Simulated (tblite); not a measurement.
**Geometry relaxation, with input and output: GeH₂Br₂F (charge −1) (part 1 of 3)**

The run: geometry relaxation of GeH₂Br₂F, charge −1. Method and program: GFN2-xTB geometry optimisation, gas phase (tblite 0.8.0).

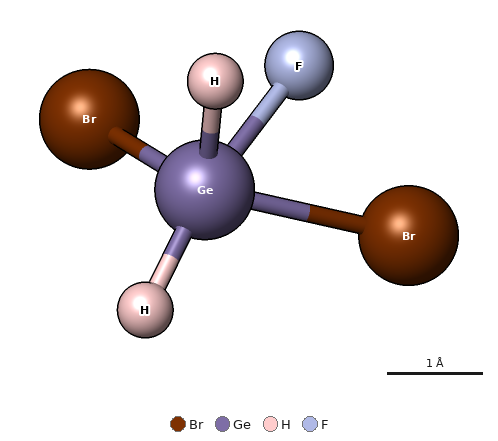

*The starting structure (ball-and-stick view, seen at a tilt). Sticks mark near contacts.*

Bond lengths as drawn: Br–Ge 2.27 to 2.31 Å, F–Ge 1.86 Å and Ge–H 1.51 to 1.53 Å.

## Key numbers

| quantity | value |
| --- | --- |
| outcome | converged |
| total energy | −442.1964 eV |
| hardware | 1 CPU thread, shared host |
| wall time | 3.7 s |
| peak memory | 0.3 GiB |

## The input
```
{"job": {"kind": "relax", "xc": "GFN2-xTB", "basis": "xTB"}, "charge": -1, "multiplicity": 1}
Br    -1.745100     1.280600    -0.073100
Ge    -0.024200    -0.199800     0.007600
Br     1.959000     0.940800    -0.330300
H      0.032200    -0.785300     1.420400
H     -0.188400    -1.225600    -1.092700
F      0.405300     1.239700     1.102000
```

The first line tells a small driver script what to run in tblite; the rest is the geometry in Å.

Launched with:
```bash
OMP_NUM_THREADS=1 python <driver script> task.json out
```

## The program's output
```
step      E/eV     max force
  0    -439.05847    5.785
  1    -440.05326    3.934
  2    -441.31888    1.519
  3    -441.60253    1.148
  4    -441.73960    0.706
  5    -441.78243    0.709
  6    -441.82179    0.671
  7    -441.86747    0.571
  8    -441.90369    0.728
  9    -441.92175    0.590
 10    -441.93185    0.293
 11    -441.93822    0.166
 12    -441.94125    0.150
 13    -441.94221    0.104
 14    -441.94268    0.063
 15    -441.94318    0.056
 16    -441.94356    0.072
 17    -441.94384    0.066
 18    -441.94404    0.039
 19    -441.94419    0.032
 20    -441.94430    0.040
 21    -441.94444    0.065
 22    -441.94472    0.092
 23    -441.94526    0.119
 24    -441.94617    0.136
 25    -441.94724    0.124
 26    -441.94799    0.086
 27    -441.94835    0.052
 28    -441.94859    0.043
 29    -441.94884    0.043
 30    -441.94906    0.057
 31    -441.94926    0.061
 32    -441.94946    0.049
 33    -441.94967    0.042
 34    -441.94988    0.054
 35    -441.95012    0.062
 36    -441.95054    0.077
 37    -441.95218    0.149
 38    -441.94681    0.465
 39    -441.95087    0.211
 40    -441.94997    0.145
 41    -441.95482    0.328
 42    -441.95045    0.140
 43    -441.94838    0.093
 44    -441.95113    0.159
 45    -441.95267    0.200
 46    -441.94935    0.082
 47    -441.95315    0.239
 48    -441.94935    0.084
 49    -441.92504    0.295
 50    -441.94975    0.067
 51    -441.95050    0.073
 52    -441.95127    0.106
 53    -441.95172    0.143
 54    -441.95022    0.220
 55    -441.95142    0.117
 56    -441.95129    0.107
 57    -441.95267    0.217
 58    -441.95138    0.423
 59    -441.95239    0.237
 60    -441.95199    0.252
 61    -441.95356    0.227
 62    -441.95701    0.246
 63    -441.94733    0.325
 64    -441.96142    0.297
 65    -441.96916    0.388
 66    -441.97442    0.524
 67    -441.98800    0.475
 68    -442.06287    0.333
 69    -442.09933    0.425
 70    -442.14347    0.361
 71    -442.16943    0.293
 72    -442.17292    0.251
 73    -442.17689    0.220
 74    -442.18112    0.175
 75    -442.18719    0.143
 76    -442.19016    0.145
 77    -442.19331    0.090
 78    -442.19384    0.038
 79    -442.19396    0.034
 80    -442.19406    0.033
 81    -442.19428    0.031
 82    -442.19452    0.036
 83    -442.19473    0.037
 84    -442.19486    0.038
 85    -442.19501    0.045
 86    -442.19526    0.056
 87    -442.19566    0.061
 88    -442.19610    0.049
 89    -442.19634    0.026
 90    -442.19639    0.012
 91    -442.19639    0.009
```

## Trajectory as extended XYZ (Å, eV, eV/Å), 92 frames, from step=0 to step=91
```
6
Properties=species:S:1:pos:R:3:forces:R:3 step=0 energy=-439.05847
Br   -1.7451    1.2806   -0.0731   -2.7610  -0.0040  -1.4640
Ge   -0.0242   -0.1998    0.0076    1.0450   0.9520   1.1600
Br    1.9590    0.9408   -0.3303    3.9010  -1.3180  -4.0360
H     0.0322   -0.7853    1.4204   -0.3210  -1.3390  -0.2940
H    -0.1884   -1.2256   -1.0927   -0.1670  -0.3850  -0.4850
F     0.4053    1.2397    1.1020   -1.6970   2.0930   5.1190
6
Properties=species:S:1:pos:R:3:forces:R:3 step=1 energy=-440.05326
Br   -1.7846    1.2805   -0.0940   -1.9860  -0.2630  -1.2690
Ge   -0.0092   -0.1862    0.0241    0.7600   1.2520   1.0230
Br    2.0148    0.9220   -0.3880    2.4220  -1.1330  -2.8180
H     0.0276   -0.8044    1.4162   -0.2290  -1.1490  -0.2490
H    -0.1908   -1.2311   -1.0996   -0.0760  -0.1070  -0.2540
F     0.3811    1.2696    1.1752   -0.8900   1.3990   3.5670
6
Properties=species:S:1:pos:R:3:forces:R:3 step=2 energy=-441.31888
Br   -1.8829    1.2681   -0.1564   -0.5690  -0.5340  -0.7380
Ge    0.0284   -0.1255    0.0744    0.2890   1.3900   0.5410
Br    2.1356    0.8663   -0.5278    0.2660  -0.7420  -0.8950
H     0.0162   -0.8609    1.4040   -0.0690  -0.7080  -0.0940
H    -0.1947   -1.2367   -1.1124    0.0750   0.3770   0.1670
F     0.3363    1.3391    1.3521    0.0080   0.2180   1.0200
6
Properties=species:S:1:pos:R:3:forces:R:3 step=3 energy=-441.60253
Br   -1.9322    1.2525   -0.1952   -0.1260  -0.5250  -0.5060
Ge    0.0487   -0.0740    0.1045    0.0910   1.0890   0.3530
Br    2.1876    0.8298   -0.5998   -0.2050  -0.5710  -0.3950
H     0.0105   -0.8970    1.3974   -0.0050  -0.4410  -0.0890
H    -0.1946   -1.2312   -1.1139    0.1230   0.5280   0.2800
F     0.3189    1.3702    1.4409    0.1230  -0.0800   0.3580
6
Properties=species:S:1:pos:R:3:forces:R:3 step=4 energy=-441.73960
Br   -1.9754    1.2303   -0.2366    0.1640  -0.4490  -0.3060
Ge    0.0669   -0.0133    0.1359   -0.0680   0.6250   0.2240
Br    2.2285    0.7890   -0.6679   -0.4440  -0.4060  -0.0720
H     0.0057   -0.9342    1.3899    0.0490  -0.1530  -0.1160
H    -0.1922   -1.2163   -1.1098    0.1480   0.6130   0.3170
F     0.3053    1.3950    1.5224    0.1510  -0.2300  -0.0470
6
Properties=species:S:1:pos:R:3:forces:R:3 step=5 energy=-441.78243
Br   -1.9920    1.2129   -0.2602    0.2370  -0.3690  -0.2140
Ge    0.0738    0.0234    0.1538   -0.1180   0.2950   0.1600
Br    2.2400    0.7638   -0.7002   -0.4840  -0.3090   0.0420
H     0.0045   -0.9531    1.3844    0.0700  -0.0020  -0.1260
H    -0.1886   -1.1990   -1.1026    0.1480   0.6230   0.3050
F     0.3011    1.4025    1.5588    0.1470  -0.2390  -0.1670
6
Properties=species:S:1:pos:R:3:forces:R:3 step=6 energy=-441.82179
Br   -1.9988    1.1909   -0.2832    0.2240  -0.2570  -0.1420
Ge    0.0762    0.0582    0.1710   -0.1240  -0.0730   0.0910
Br    2.2369    0.7374   -0.7235   -0.4460  -0.2050   0.1050
H     0.0052   -0.9674    1.3773    0.0790   0.1220  -0.1260
H    -0.1823   -1.1709   -1.0898    0.1330   0.5980   0.2740
F     0.3016    1.4023    1.5820    0.1340  -0.1840  -0.2020
6
Properties=species:S:1:pos:R:3:forces:R:3 step=7 energy=-441.86747
Br   -1.9933    1.1617   -0.3068    0.0970  -0.0930  -0.0880
Ge    0.0729    0.0893    0.1881   -0.0760  -0.4970   0.0060
Br    2.2136    0.7079   -0.7357   -0.2980  -0.0790   0.1130
H     0.0089   -0.9756    1.3674    0.0710   0.2050  -0.1100
H    -0.1718   -1.1253   -1.0681    0.0960   0.5170   0.2220
F     0.3086    1.3924    1.5891    0.1100  -0.0540  -0.1430
6
Properties=species:S:1:pos:R:3:forces:R:3 step=8 energy=-441.90369
Br   -1.9763    1.1380   -0.3209   -0.1140   0.0610  -0.0810
Ge    0.0645    0.0962    0.1964    0.0080  -0.7270  -0.0410
Br    2.1760    0.6887   -0.7281   -0.0550   0.0200   0.0380
H     0.0146   -0.9715    1.3583    0.0420   0.1720  -0.0660
H    -0.1610   -1.0769   -1.0446    0.0420   0.3730   0.1540
F     0.3210    1.3760    1.5729    0.0770   0.1010  -0.0030
6
Properties=species:S:1:pos:R:3:forces:R:3 step=9 energy=-441.92175
Br   -1.9641    1.1316   -0.3223   -0.2210   0.1000  -0.0940
Ge    0.0582    0.0783    0.1945    0.0430  -0.5870  -0.0430
Br    2.1514    0.6868   -0.7132    0.1100   0.0380  -0.0500
H     0.0185   -0.9614    1.3545    0.0180   0.0480   0.0030
H    -0.1558   -1.0512   -1.0319    0.0050   0.2440   0.0920
F     0.3306    1.3663    1.5524    0.0450   0.1570   0.0920
6
Properties=species:S:1:pos:R:3:forces:R:3 step=10 energy=-441.93185
Br   -1.9629    1.1334   -0.3222   -0.1900   0.0570  -0.0860
Ge    0.0563    0.0567    0.1912    0.0290  -0.2870  -0.0530
Br    2.1444    0.6896   -0.7060    0.1410   0.0120  -0.0800
H     0.0203   -0.9552    1.3538    0.0100  -0.0620   0.0770
H    -0.1544   -1.0396   -1.0266   -0.0110   0.1590   0.0450
F     0.3351    1.3656    1.5437    0.0210   0.1210   0.0980
6
Properties=species:S:1:pos:R:3:forces:R:3 step=11 energy=-441.93822
Br   -1.9697    1.1343   -0.3269   -0.0970   0.0010  -0.0540
Ge    0.0573    0.0425    0.1905   -0.0020  -0.0290  -0.0630
Br    2.1474    0.6886   -0.7091    0.1000  -0.0100  -0.0540
H     0.0211   -0.9556    1.3545    0.0120  -0.1080   0.1260
H    -0.1538   -1.0293   -1.0229   -0.0180   0.0970   0.0040
F     0.3365    1.3700    1.5478    0.0060   0.0490   0.0420
6
Properties=species:S:1:pos:R:3:forces:R:3 step=12 energy=-441.94125
Br   -1.9781    1.1321   -0.3343   -0.0260  -0.0220  -0.0180
Ge    0.0589    0.0397    0.1920   -0.0230   0.0640  -0.0490
Br    2.1531    0.6836   -0.7175    0.0540  -0.0110  -0.0100
H     0.0216   -0.9606    1.3561    0.0170  -0.0850   0.1220
H    -0.1532   -1.0192   -1.0198   -0.0220   0.0580  -0.0220
F     0.3365    1.3749    1.5574   -0.0010  -0.0050  -0.0220
6
Properties=species:S:1:pos:R:3:forces:R:3 step=13 energy=-441.94221
Br   -1.9825    1.1295   -0.3390   -0.0030  -0.0190   0.0000
Ge    0.0595    0.0419    0.1931   -0.0250   0.0480  -0.0210
Br    2.1566    0.6797   -0.7228    0.0340  -0.0030   0.0140
H     0.0220   -0.9648    1.3582    0.0200  -0.0450   0.0920
H    -0.1530   -1.0128   -1.0184   -0.0230   0.0410  -0.0320
F     0.3362    1.3769    1.5628   -0.0030  -0.0210  -0.0520
6
Properties=species:S:1:pos:R:3:forces:R:3 step=14 energy=-441.94268
Br   -1.9842    1.1280   -0.3410   -0.0030  -0.0120   0.0070
Ge    0.0592    0.0436    0.1932   -0.0170   0.0190   0.0080
Br    2.1583    0.6780   -0.7246    0.0270   0.0000   0.0220
H     0.0227   -0.9674    1.3608    0.0190  -0.0160   0.0580
H    -0.1533   -1.0090   -1.0182   -0.0230   0.0300  -0.0370
F     0.3362    1.3772    1.5638   -0.0040  -0.0210  -0.0580
6
Properties=species:S:1:pos:R:3:forces:R:3 step=15 energy=-441.94318
Br   -1.9854    1.1268   -0.3420   -0.0110  -0.0040   0.0090
Ge    0.0582    0.0445    0.1927    0.0010  -0.0120   0.0450
Br    2.1601    0.6772   -0.7245    0.0200  -0.0020   0.0240
H     0.0238   -0.9697    1.3650    0.0170   0.0120   0.0130
H    -0.1542   -1.0050   -1.0191   -0.0210   0.0170  -0.0380
F     0.3363    1.3766    1.5618   -0.0060  -0.0120  -0.0540
6
Properties=species:S:1:pos:R:3:forces:R:3 step=16 energy=-441.94356
Br   -1.9858    1.1264   -0.3415   -0.0200  -0.0010   0.0080
Ge    0.0571    0.0438    0.1924    0.0180  -0.0240   0.0650
Br    2.1616    0.6777   -0.7225    0.0140  -0.0090   0.0200
H     0.0252   -0.9707    1.3692    0.0130   0.0250  -0.0210
H    -0.1556   -1.0023   -1.0210   -0.0170   0.0090  -0.0330
F     0.3365    1.3755    1.5574   -0.0080   0.0000  -0.0390
6
Properties=species:S:1:pos:R:3:forces:R:3 step=17 energy=-441.94384
Br   -1.9862    1.1265   -0.3405   -0.0250  -0.0030   0.0080
Ge    0.0565    0.0423    0.1929    0.0260  -0.0190   0.0580
Br    2.1627    0.6784   -0.7199    0.0100  -0.0180   0.0160
H     0.0264   -0.9708    1.3722    0.0100   0.0230  -0.0380
H    -0.1571   -1.0005   -1.0233   -0.0120   0.0040  -0.0240
F     0.3365    1.3745    1.5526   -0.0090   0.0110  -0.0200
6
Properties=species:S:1:pos:R:3:forces:R:3 step=18 energy=-441.94404
Br   -1.9870    1.1265   -0.3396   -0.0230  -0.0070   0.0100
Ge    0.0566    0.0409    0.1944    0.0230  -0.0040   0.0280
Br    2.1638    0.6784   -0.7178    0.0070  -0.0250   0.0140
H     0.0276   -0.9704    1.3736    0.0080   0.0130  -0.0360
H    -0.1584   -0.9990   -1.0254   -0.0070   0.0030  -0.0120
F     0.3364    1.3741    1.5487   -0.0090   0.0200  -0.0040
6
Properties=species:S:1:pos:R:3:forces:R:3 step=19 energy=-441.94419
Br   -1.9884    1.1259   -0.3393   -0.0150  -0.0110   0.0150
Ge    0.0572    0.0403    0.1963    0.0120   0.0090  -0.0090
Br    2.1648    0.6775   -0.7166    0.0060  -0.0270   0.0160
H     0.0285   -0.9702    1.3737    0.0090   0.0020  -0.0250
H    -0.1594   -0.9974   -1.0268   -0.0030   0.0040  -0.0020
F     0.3361    1.3743    1.5467   -0.0080   0.0230   0.0050
6
Properties=species:S:1:pos:R:3:forces:R:3 step=20 energy=-441.94430
Br   -1.9899    1.1250   -0.3393   -0.0080  -0.0130   0.0200
Ge    0.0580    0.0405    0.1978   -0.0010   0.0160  -0.0370
Br    2.1658    0.6757   -0.7161    0.0070  -0.0260   0.0190
H     0.0293   -0.9702    1.3730    0.0100  -0.0040  -0.0130
H    -0.1600   -0.9958   -1.0277   -0.0010   0.0050   0.0050
F     0.3356    1.3752    1.5462   -0.0070   0.0230   0.0070
6
Properties=species:S:1:pos:R:3:forces:R:3 step=21 energy=-441.94444
Br   -1.9921    1.1235   -0.3390    0.0000  -0.0140   0.0250
Ge    0.0590    0.0413    0.1990   -0.0170   0.0170  -0.0600
Br    2.1673    0.6730   -0.7154    0.0090  -0.0230   0.0230
H     0.0305   -0.9705    1.3719    0.0110  -0.0070  -0.0030
H    -0.1607   -0.9936   -1.0286    0.0020   0.0060   0.0100
F     0.3349    1.3767    1.5459   -0.0050   0.0210   0.0050
6
Properties=species:S:1:pos:R:3:forces:R:3 step=22 energy=-441.94472
Br   -1.9962    1.1206   -0.3375    0.0100  -0.0130   0.0320
Ge    0.0604    0.0429    0.2000   -0.0400   0.0150  -0.0810
Br    2.1704    0.6674   -0.7130    0.0130  -0.0170   0.0260
H     0.0331   -0.9709    1.3698    0.0130  -0.0060   0.0070
H    -0.1622   -0.9896   -1.0304    0.0060   0.0060   0.0150
F     0.3333    1.3800    1.5450   -0.0030   0.0150   0.0010
6
Properties=species:S:1:pos:R:3:forces:R:3 step=23 energy=-441.94526
Br   -2.0041    1.1147   -0.3328    0.0190  -0.0100   0.0380
Ge    0.0624    0.0457    0.1999   -0.0730   0.0080  -0.0940
Br    2.1772    0.6563   -0.7061    0.0220  -0.0080   0.0270
H     0.0390   -0.9714    1.3661    0.0150   0.0000   0.0150
H    -0.1656   -0.9819   -1.0345    0.0150   0.0060   0.0210
F     0.3300    1.3869    1.5414    0.0010   0.0050  -0.0070
6
Properties=species:S:1:pos:R:3:forces:R:3 step=24 energy=-441.94617
Br   -2.0172    1.1050   -0.3224    0.0230  -0.0050   0.0410
Ge    0.0643    0.0496    0.1974   -0.1070  -0.0010  -0.0840
Br    2.1893    0.6377   -0.6916    0.0350   0.0010   0.0200
H     0.0498   -0.9716    1.3601    0.0140   0.0110   0.0150
H    -0.1717   -0.9693   -1.0421    0.0290   0.0040   0.0240
F     0.3243    1.3990    1.5326    0.0070  -0.0110  -0.0160
6
Properties=species:S:1:pos:R:3:forces:R:3 step=25 energy=-441.94724
Br   -2.0324    1.0935   -0.3067    0.0100   0.0010   0.0360
Ge    0.0644    0.0532    0.1917   -0.1170  -0.0060  -0.0420
Br    2.2047    0.6155   -0.6708    0.0430   0.0050   0.0040
H     0.0639   -0.9706    1.3531    0.0060   0.0240   0.0040
H    -0.1791   -0.9545   -1.0522    0.0450   0.0020   0.0200
F     0.3174    1.4134    1.5187    0.0120  -0.0260  -0.0220
6
Properties=species:S:1:pos:R:3:forces:R:3 step=26 energy=-441.94799
Br   -2.0425    1.0856   -0.2930   -0.0140   0.0060   0.0240
Ge    0.0619    0.0548    0.1859   -0.0860  -0.0030   0.0070
Br    2.2161    0.6001   -0.6533    0.0410   0.0010  -0.0120
H     0.0744   -0.9686    1.3482   -0.0080   0.0290  -0.0100
H    -0.1840   -0.9446   -1.0596    0.0530  -0.0020   0.0100
F     0.3128    1.4231    1.5058    0.0140  -0.0310  -0.0190
6
Properties=species:S:1:pos:R:3:forces:R:3 step=27 energy=-441.94835
Br   -2.0458    1.0831   -0.2864   -0.0330   0.0070   0.0140
Ge    0.0588    0.0550    0.1829   -0.0420   0.0020   0.0300
Br    2.2208    0.5950   -0.6457    0.0300  -0.0050  -0.0190
H     0.0783   -0.9668    1.3463   -0.0170   0.0250  -0.0140
H    -0.1847   -0.9417   -1.0624    0.0500  -0.0030   0.0020
F     0.3114    1.4258    1.4993    0.0130  -0.0260  -0.0130
6
Properties=species:S:1:pos:R:3:forces:R:3 step=28 energy=-441.94859
Br   -2.0476    1.0824   -0.2831   -0.0420   0.0060   0.0090
Ge    0.0561    0.0551    0.1819   -0.0010   0.0060   0.0290
Br    2.2234    0.5930   -0.6430    0.0150  -0.0100  -0.0180
H     0.0794   -0.9653    1.3452   -0.0240   0.0180  -0.0100
H    -0.1837   -0.9409   -1.0634    0.0420  -0.0010  -0.0020
F     0.3113    1.4262    1.4963    0.0100  -0.0200  -0.0080
```

Hardware: one thread of Intel Xeon Platinum 8259CL. The machine was shared with other jobs.
